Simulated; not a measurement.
# BH5N2: molecular dynamics, part 2 of 2

The plan is to follow the molecule's vibrations and see whether its bonds hold. The start is relaxed first. Runs: 100 steps of 1 fs at constant energy, with velocities drawn for 1000 K; 100 steps of 1 fs at constant energy (fourth-order Milne integrator), with velocities drawn for 700 K; 100 steps of 0.5 fs under a Nosé-Hoover thermostat at 200 K. SMILES of the start: NBN.

RHF/def2-mTZVP. Earlier steps stand in the parts before.

## Step 9: Frames and traces

The trajectory, every 4 steps (energies from step 0):

```tsv
time (fs)	T (K)	potential energy change (meV/atom)	total energy change (meV/atom)
0.0	700	0.0	0.00
4.0	495	19.7	-0.19
8.0	370	32.0	0.01
12.0	304	38.4	-0.01
16.0	191	49.5	0.14
20.0	189	49.5	0.02
24.0	219	46.8	0.14
28.0	385	30.6	0.05
32.0	507	19.2	0.52
36.0	570	13.2	0.62
40.0	486	21.2	0.53
44.0	386	31.2	0.76
48.0	274	41.6	0.22
52.0	221	46.2	-0.28
56.0	286	39.4	-0.75
60.0	248	43.3	-0.44
64.0	348	33.7	-0.38
68.0	525	16.7	-0.25
72.0	528	16.5	-0.14
76.0	407	28.6	0.18
80.0	307	37.6	-0.45
84.0	326	36.2	-0.08
88.0	261	43.4	0.80
92.0	236	45.3	0.31
96.0	308	38.9	0.89
100.0	439	25.8	0.51
```

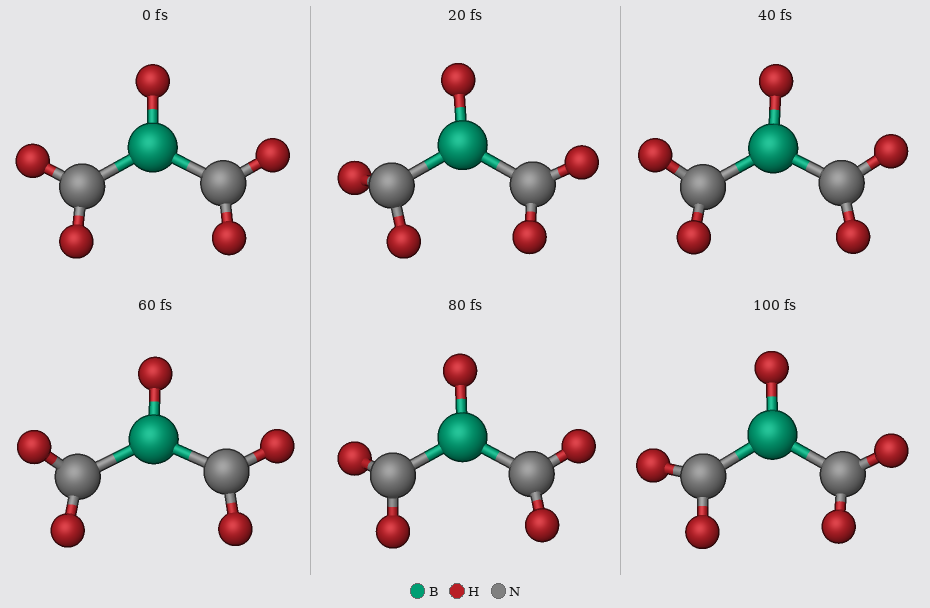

The system at six times, viewed from a chosen angle. Sticks join atoms within a bonding distance in each frame.

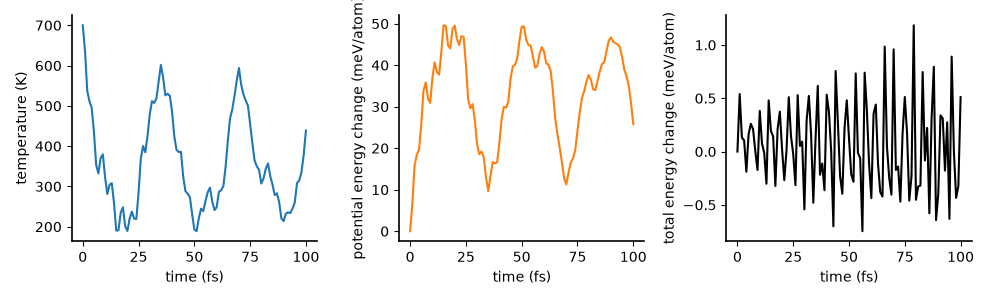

Traces against time; each panel has its own scale.

## Step 10: Frames from the trajectory

Positions (Å) and forces (eV/Å):

```xyz
8
time_fs=12.0 T=304 dE=0.3069
B    -0.009   -0.257   -0.115    0.224    0.361   -0.379
H    -0.109   -0.864    0.902    0.335   -0.071    0.056
N     1.228    0.128   -0.717    0.842   -1.761   -0.062
H     1.928   -0.627   -0.681   -0.546    1.397   -0.081
H     1.106    0.450   -1.663    0.443   -0.084    0.226
N    -1.196    0.105   -0.747    0.185   -0.024    0.163
H    -1.996    0.035   -0.195   -1.349    0.079    0.115
H    -1.270    0.679   -1.553   -0.132    0.102   -0.037
8
time_fs=25.0 T=284 dE=0.3222
B     0.002   -0.249   -0.095   -0.388   -0.114   -0.604
H     0.084   -0.893    0.898   -0.362    0.015    0.105
N     1.239    0.113   -0.721   -1.133    0.713   -1.046
H     1.976   -0.521   -0.737    1.131   -0.909    0.781
H     1.202    0.477   -1.657   -0.257    0.245    0.297
N    -1.234    0.095   -0.742   -0.428    0.898    0.117
H    -2.191    0.157   -0.388    1.452   -0.484    0.159
H    -1.160    0.728   -1.523   -0.015   -0.364    0.191
8
time_fs=38.0 T=530 dE=0.1310
B    -0.012   -0.247   -0.147    0.663    0.025   -0.016
H    -0.070   -0.841    0.887    0.293   -0.026   -0.046
N     1.222    0.047   -0.769    2.196   -0.301    1.559
H     2.081   -0.075   -0.204   -1.393    0.104   -1.066
H     1.381    0.717   -1.489   -0.337   -0.050   -0.088
N    -1.213    0.128   -0.713   -0.384    0.247   -0.374
H    -2.045   -0.062   -0.248   -1.141   -0.234    0.466
H    -1.346    0.640   -1.544    0.103    0.235   -0.436
8
time_fs=50.0 T=193 dE=0.3941
B     0.003   -0.249   -0.206   -0.544   -0.258    0.686
H     0.014   -0.818    0.843   -0.256   -0.082    0.056
N     1.294   -0.004   -0.756   -1.663    1.089   -1.259
H     1.904    0.261   -0.030    0.996    0.098    0.230
H     1.208    0.732   -1.451    0.867   -0.432    0.275
N    -1.267    0.172   -0.692   -0.514   -1.159    0.786
H    -2.074   -0.238   -0.191    1.125    0.933   -1.212
H    -1.467    0.547   -1.602   -0.010   -0.189    0.437
8
time_fs=62.0 T=291 dE=0.3209
B    -0.017   -0.263   -0.186    0.553    0.732   -0.369
H    -0.055   -0.881    0.827    0.258    0.021    0.107
N     1.309    0.035   -0.760   -1.250   -0.267    0.991
H     2.091    0.168   -0.158   -0.174   -0.625    0.494
H     1.524    0.561   -1.563   -0.708    0.385   -0.834
N    -1.297    0.169   -0.672    2.318    0.422   -1.681
H    -2.134   -0.207   -0.369   -1.181   -0.794    0.888
H    -1.408    0.505   -1.613    0.184    0.126    0.403
8
time_fs=75.0 T=455 dE=0.1939
B     0.008   -0.223   -0.169   -0.974   -0.651    1.021
H     0.057   -0.851    0.842   -0.311   -0.066    0.119
N     1.221    0.091   -0.719    2.727   -0.192   -1.519
H     1.997   -0.472   -0.390   -0.403    0.769   -0.351
H     1.337    0.343   -1.695   -0.091   -0.050    0.882
N    -1.221    0.131   -0.712   -2.256   -0.689    0.738
H    -2.089   -0.245   -0.320    1.192    0.663   -0.472
H    -1.385    0.680   -1.514    0.117    0.216   -0.417
8
time_fs=88.0 T=261 dE=0.3469
B    -0.014   -0.232   -0.078    0.635    0.091   -1.148
H    -0.100   -0.849    0.945    0.292    0.106   -0.202
N     1.261    0.116   -0.736   -2.160   -0.409    1.693
H     1.936   -0.605   -0.721    0.656   -0.115   -0.035
H     1.069    0.434   -1.647    0.501    0.162   -0.916
N    -1.221    0.093   -0.756    1.563    0.806   -0.271
H    -2.066   -0.042   -0.296   -1.274    0.039    0.407
H    -1.242    0.806   -1.475   -0.213   -0.681    0.472
8
time_fs=100.0 T=439 dE=0.2065
B     0.002   -0.246   -0.099   -0.362   -0.240    0.005
H     0.009   -0.823    0.946   -0.017    0.021   -0.131
N     1.216    0.092   -0.735    1.615   -0.403   -0.594
H     2.114   -0.381   -0.657   -1.159    0.341    0.661
H     1.236    0.582   -1.602   -0.376    0.107   -0.077
N    -1.225    0.088   -0.745    0.062   -0.222    1.226
H    -2.099    0.244   -0.287    0.301   -0.354    0.182
H    -1.155    0.661   -1.527   -0.065    0.750   -1.272
```

Reading of run 2. The temperature starts at 700 K and averages 337 K in the second half, where it ranges from 189 to 594 K; a mean near half the start is what vibrations about a minimum give, since they share energy equally between motion and strain. The total energy strays from its start by at most 1.18 meV/atom, 3.4 % of the mean kinetic energy, fair for a step of 1 fs. The bonds all hold.

## Step 11: Run 3

100 steps of 0.5 fs under a Nosé-Hoover thermostat at 200 K, from the relaxed start.

input.yaml reads:

```yaml
crystal:
  periodic: [false, false, false]
  atoms:
    - { symbol: B, position_ang: [-0.001549, -0.246148, -0.148699] }
    - { symbol: H, position_ang: [-0.006113, -0.855622, 0.875498] }
    - { symbol: "N", position_ang: [1.23827, 0.065132, -0.744094] }
    - { symbol: H, position_ang: [2.103169, -0.209408, -0.340749] }
    - { symbol: H, position_ang: [1.342483, 0.57101, -1.594289] }
    - { symbol: "N", position_ang: [-1.236731, 0.132555, -0.713593] }
    - { symbol: H, position_ang: [-2.105025, -0.092757, -0.287564] }
    - { symbol: H, position_ang: [-1.334504, 0.635238, -1.566511] }
basis:
  gaussian: { orbitals: def2-mTZVP }
hamiltonian:
  xc: hf
md:
  timestep: 0.5
  n_steps: 100
  ensemble: nvt_nose_hoover
  temperature: 200.0
  initial_velocities: maxwell_boltzmann
  seed: 956976
```

On the command line:

```
$ dft run input.yaml --threads 1 --pin off --max-ram 2048MiB --backend cpu --events-out ev --progress --plain --runs-dir out
```

Output (excerpt; [...] marks lines left out):

```text
Warning: RAYON_NUM_THREADS=1 ignored (pool sized by the plan → 1); use --threads N
[...]
Functional definition: HF
[...]
711 factors; integrals over basis functions are off by at most 6.7e-4 eV
[...]
mean field -3717.55780441 eV, -136.6177294610 hartree, gradient 4.4e-5 eV, S^2 0.000000; 0 other end points of the search recorded, 0 dependent functions left out
[...]
reference -3717.55780441 eV, -136.6177294610 hartree; 12, 12 occupied and 60, 60 virtual orbitals, 711 factors
md step     0: t =     0.00 fs  T =   200.0 K  F+E_penalty+E_count = -3717.55780441 eV  E_kin = 0.155112 eV  conserved = -3717.40269241 eV  (23 SCF iters)
[...]
md step    12: t =     6.00 fs  T =    63.6 K  F+E_penalty+E_count = -3717.44961966 eV  E_kin = 0.049337 eV  conserved = -3717.40038116 eV  (21 SCF iters)
[...]
md step    24: t =    12.00 fs  T =   122.3 K  F+E_penalty+E_count = -3717.49664580 eV  E_kin = 0.094816 eV  conserved = -3717.40225793 eV  (22 SCF iters)
[...]
md step    36: t =    18.00 fs  T =    98.6 K  F+E_penalty+E_count = -3717.47705459 eV  E_kin = 0.076467 eV  conserved = -3717.40161543 eV  (22 SCF iters)
[...]
md step    48: t =    24.00 fs  T =    70.9 K  F+E_penalty+E_count = -3717.45383030 eV  E_kin = 0.054959 eV  conserved = -3717.40073247 eV  (22 SCF iters)
md step    49: t =    24.50 fs  T =   102.7 K  F+E_penalty+E_count = -3717.47913642 eV  E_kin = 0.079634 eV  conserved = -3717.40144891 eV  (21 SCF iters)
```

## Step 12: The output, continued: dynamics from the start

The log, continued (excerpt; [...] marks lines left out):

```text
md step    50: t =    25.00 fs  T =   131.1 K  F+E_penalty+E_count = -3717.50177636 eV  E_kin = 0.101694 eV  conserved = -3717.40214704 eV  (22 SCF iters)
[...]
md step    62: t =    31.00 fs  T =    99.0 K  F+E_penalty+E_count = -3717.47415551 eV  E_kin = 0.076804 eV  conserved = -3717.40088720 eV  (21 SCF iters)
[...]
md step    74: t =    37.00 fs  T =   115.3 K  F+E_penalty+E_count = -3717.48535333 eV  E_kin = 0.089413 eV  conserved = -3717.40128096 eV  (21 SCF iters)
[...]
md step    86: t =    43.00 fs  T =   135.4 K  F+E_penalty+E_count = -3717.49997316 eV  E_kin = 0.104999 eV  conserved = -3717.40226177 eV  (22 SCF iters)
[...]
md step    98: t =    49.00 fs  T =    75.1 K  F+E_penalty+E_count = -3717.44878447 eV  E_kin = 0.058221 eV  conserved = -3717.40028572 eV  (21 SCF iters)
[...]
md step   100: t =    50.00 fs  T =   119.5 K  F+E_penalty+E_count = -3717.48389646 eV  E_kin = 0.092695 eV  conserved = -3717.40130555 eV  (25 SCF iters)
Total energy: -3717.48389646 eV, -136.6150133940 hartree
Atom 0 at     0.008449    -0.239269    -0.139283 Å, force    -0.769280    -0.210854     0.058601 eV/Å
Atom 1 at    -0.050640    -0.848848     0.888079 Å, force     0.244379     0.047986    -0.087511 eV/Å
Atom 2 at     1.233671     0.057118    -0.751275 Å, force    -0.073096    -0.168814     0.380584 eV/Å
Atom 3 at     2.095926    -0.232725    -0.359645 Å, force     0.192281     0.110563    -0.050493 eV/Å
Atom 4 at     1.300989     0.682181    -1.512234 Å, force     0.260959     0.140611    -0.369285 eV/Å
Atom 5 at    -1.228623     0.125891    -0.720434 Å, force    -1.724053    -0.263085     1.066571 eV/Å
Atom 6 at    -2.138829    -0.026040    -0.264206 Å, force     1.607396     0.067355    -0.493590 eV/Å
Atom 7 at    -1.363410     0.604078    -1.571737 Å, force     0.261414     0.276239    -0.504876 eV/Å
Dipole moment:     0.005490     0.189117    -0.186216 e Å
```

It took 45 s on 1 thread of Intel Xeon 6975P-C (Granite Rapids), shared host; peak memory 0.12 GiB.

## Step 13: Frames and traces

One step in 6; energies are changes from step 0:

```tsv
time (fs)	T (K)	potential energy change (meV/atom)	conserved energy change (meV/atom)
0.0	200	0.0	0.00
3.0	112	8.7	0.18
6.0	64	13.5	0.29
9.0	124	7.5	0.06
12.0	122	7.6	0.05
15.0	30	16.8	0.31
18.0	99	10.1	0.13
21.0	132	6.8	0.03
24.0	71	13.0	0.25
27.0	68	13.4	0.27
30.0	144	5.9	0.06
33.0	118	8.6	0.18
36.0	82	12.4	0.32
39.0	108	9.9	0.15
42.0	119	8.8	0.10
45.0	83	12.6	0.29
48.0	94	11.7	0.25
50.0	120	9.2	0.17
```

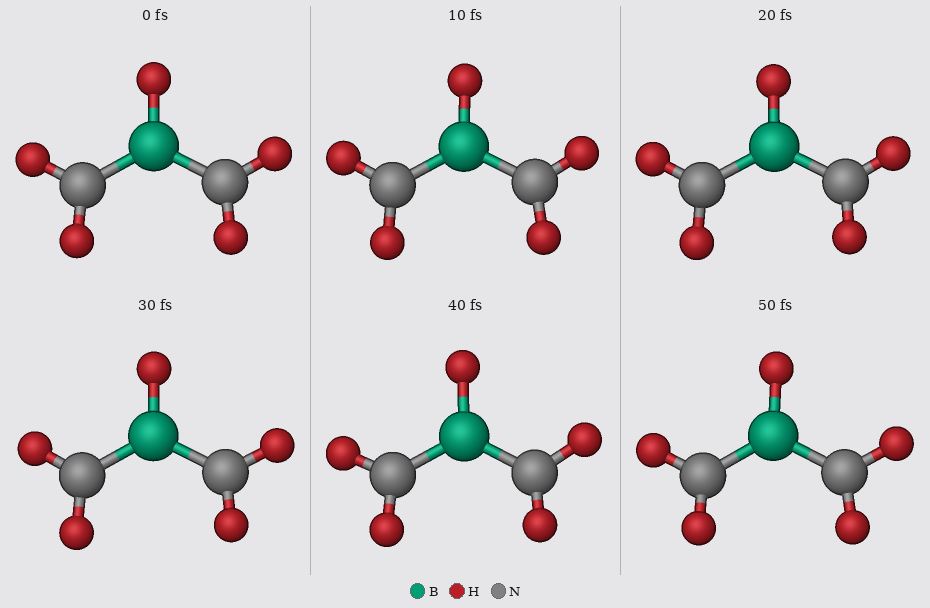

The system at six times, viewed from a chosen angle. Sticks join atoms within a bonding distance in each frame.

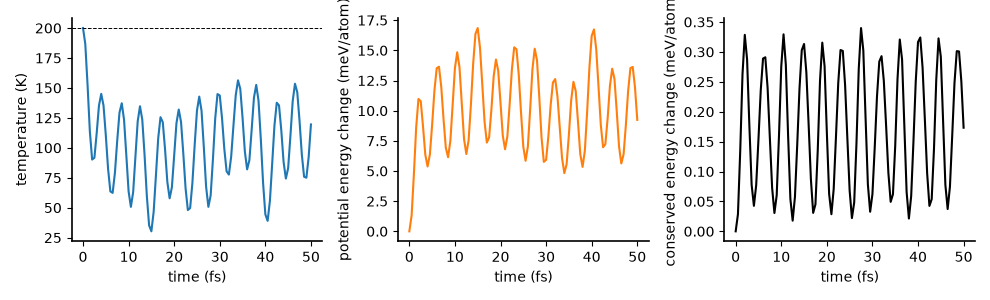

Traces against time; each panel has its own scale. The dashed line is the set temperature.

## Step 14: Positions and forces

Extended XYZ, with forces in eV/Å:

```xyz
8
time_fs=6.0 T=64 dE=0.1082
B     0.012   -0.266   -0.161   -1.363    0.510    0.281
H    -0.041   -0.833    0.895    0.233   -0.030   -0.244
N     1.232    0.080   -0.736    0.721   -0.269    0.008
H     2.088   -0.204   -0.325    0.156   -0.063    0.055
H     1.358    0.454   -1.643   -0.114    0.204   -0.241
N    -1.236    0.140   -0.718   -1.094   -1.533    2.262
H    -2.118   -0.110   -0.225    1.695    0.609   -1.194
H    -1.355    0.648   -1.540   -0.234    0.572   -0.925
8
time_fs=12.5 T=135 dE=0.0513
B    -0.010   -0.269   -0.170    0.722    0.450    0.423
H    -0.010   -0.842    0.876   -0.056   -0.085   -0.054
N     1.243    0.090   -0.731   -0.242   -0.283   -0.279
H     2.095   -0.209   -0.313   -0.025   -0.025   -0.146
H     1.337    0.363   -1.688    0.123    0.090    0.276
N    -1.231    0.135   -0.710   -0.847    0.047   -0.415
H    -2.090   -0.077   -0.260   -0.028   -0.117    0.114
H    -1.387    0.676   -1.535    0.353   -0.078    0.082
8
time_fs=19.0 T=58 dE=0.1139
B    -0.012   -0.255   -0.165    0.732    0.003    0.229
H     0.005   -0.883    0.846   -0.117    0.040    0.115
N     1.249    0.092   -0.730   -0.208   -0.154   -0.469
H     2.105   -0.232   -0.337   -0.184   -0.053    0.007
H     1.354    0.329   -1.699   -0.039    0.144    0.347
N    -1.244    0.127   -0.708    2.195    1.184   -2.250
H    -2.067   -0.074   -0.280   -2.341   -0.525    1.074
H    -1.327    0.707   -1.542   -0.037   -0.639    0.947
8
time_fs=25.0 T=131 dE=0.0560
B     0.007   -0.242   -0.150   -0.954   -0.237   -0.161
H    -0.014   -0.905    0.843    0.120    0.190    0.058
N     1.247    0.088   -0.736    0.055   -0.213    0.229
H     2.084   -0.278   -0.350    0.097   -0.029    0.057
H     1.369    0.369   -1.677   -0.097    0.270   -0.248
N    -1.252    0.123   -0.716    0.205   -0.315    0.650
H    -2.140   -0.087   -0.280    0.863    0.229   -0.440
H    -1.306    0.714   -1.511   -0.289    0.105   -0.146
8
time_fs=31.0 T=99 dE=0.0836
B     0.003   -0.235   -0.142   -0.308   -0.196   -0.242
H    -0.003   -0.875    0.870    0.038    0.144   -0.092
N     1.246    0.081   -0.740   -0.330   -0.186    0.367
H     2.073   -0.322   -0.363    0.150    0.147   -0.159
H     1.352    0.470   -1.649    0.074    0.019    0.015
N    -1.241    0.119   -0.722   -1.583   -0.738    1.484
H    -2.164   -0.086   -0.303    1.822    0.205   -0.449
H    -1.354    0.718   -1.484    0.138    0.605   -0.924
8
time_fs=37.5 T=142 dE=0.0511
B    -0.011   -0.232   -0.144    0.908   -0.126    0.059
H     0.018   -0.813    0.900   -0.190   -0.096   -0.135
N     1.239    0.068   -0.739    0.085    0.240   -0.379
H     2.101   -0.318   -0.420   -0.189    0.130    0.113
H     1.345    0.583   -1.594   -0.091   -0.278    0.294
N    -1.234    0.118   -0.724    0.592    0.607   -0.680
H    -2.064   -0.113   -0.272   -1.109   -0.080    0.390
H    -1.341    0.727   -1.515   -0.006   -0.398    0.338
8
time_fs=44.0 T=88 dE=0.0964
B     0.001   -0.234   -0.145   -0.221   -0.089    0.172
H    -0.019   -0.797    0.899    0.018   -0.236    0.035
N     1.230    0.059   -0.741    0.521    0.366   -0.460
H     2.107   -0.281   -0.425   -0.043    0.020    0.227
H     1.322    0.656   -1.534   -0.022   -0.163   -0.052
N    -1.233    0.120   -0.722    1.807    1.143   -1.770
H    -2.043   -0.089   -0.262   -2.078   -0.299    0.886
H    -1.340    0.690   -1.560    0.017   -0.742    0.962
8
time_fs=50.0 T=120 dE=0.0739
B     0.008   -0.239   -0.139   -0.769   -0.211    0.059
H    -0.051   -0.849    0.888    0.244    0.048   -0.087
N     1.234    0.057   -0.751   -0.073   -0.169    0.381
H     2.096   -0.233   -0.360    0.192    0.111   -0.051
H     1.301    0.682   -1.512    0.261    0.141   -0.369
N    -1.229    0.126   -0.720   -1.724   -0.263    1.067
H    -2.139   -0.026   -0.264    1.607    0.067   -0.494
H    -1.363    0.604   -1.572    0.261    0.276   -0.505
```

On run 3: Against a set 200 K the second half averages 107 K with a spread of 32 K; 10 meV/atom has gone into potential energy, and a thermostat that acts over some 100 fs has not made it up in 50 fs. The conserved energy strays from its start by at most 0.34 meV/atom, 3.4 % of the mean kinetic energy, fair for a step of 0.5 fs. The bonding pattern survives the run.

## Step 15: Results

The summary covers parts 1 to 2.

| quantity | value |
| --- | --- |
| relaxation of the start | 9 moves, 2.681 eV lower |
| run 1: length | 100 steps of 1 fs |
| run 1: temperature, first and last step | 1000 and 431 K |
| run 1: temperature, second half | mean 492 K, from 302 to 754 K |
| run 1: potential energy, second half | +51 meV/atom from this run's first step |
| run 1: largest change of the total energy | 4.05 meV/atom |
| run 1: bonds formed or broken | 0 |
| run 2: length | 100 steps of 1 fs |
| run 2: temperature, first and last step | 700 and 439 K |
| run 2: temperature, second half | mean 337 K, from 189 to 594 K |
| run 2: potential energy, second half | +35 meV/atom from this run's first step |
| run 2: largest change of the total energy | 1.18 meV/atom |
| run 2: bonds formed or broken | 0 |
| run 3: length | 100 steps of 0.5 fs |
| run 3: temperature, first and last step | 200 and 120 K |
| run 3: temperature, second half | mean 107 K, from 39 to 156 K |
| run 3: potential energy, second half | +10 meV/atom from this run's first step |
| run 3: largest change of the conserved energy | 0.34 meV/atom |
| run 3: bonds formed or broken | 0 |

Mean temperatures of the second halves: 492 K, 337 K, 107 K. No bond formed or broke in any run. 50 fs on 8 atoms is far too short and small for converged averages. The nuclei move classically, without zero-point motion, which matters most for hydrogen.
